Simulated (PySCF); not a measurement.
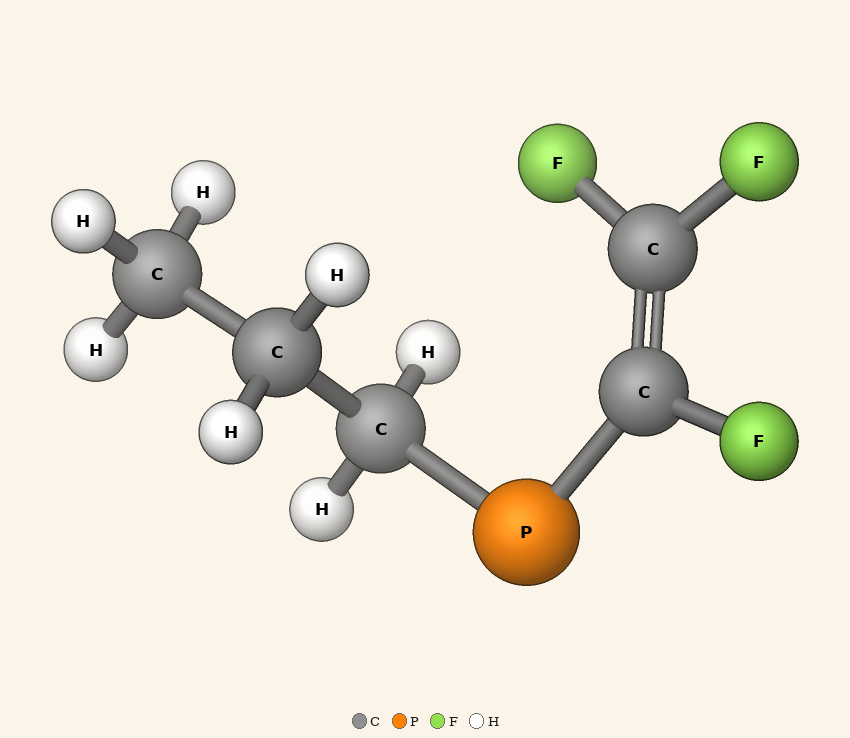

The species has charge −1 and is a spin singlet. The geometry was computed by an optimisation with GFN2-xTB. No frequency run is at hand to confirm it as a minimum. Method: CAM-B3LYP/def2-SVPD, gas phase (PySCF 2.14.0).

Question: Estimate the HOMO energy (Kohn–Sham orbital).

Answer: −0.87 eV.

Question: Estimate the mean static polarisability.

Answer: 106.4 bohr³.

The geometry is semi-empirical. Around P such bond lengths and angles can be off by a tenth of an ångström or more and by several degrees, and values that hang on the shape move with them.

Run time: the TDDFT CAM-B3LYP/def2-SVPD run behind this (16 atoms in its input) needed 2.6 min on one thread (processor not recorded).
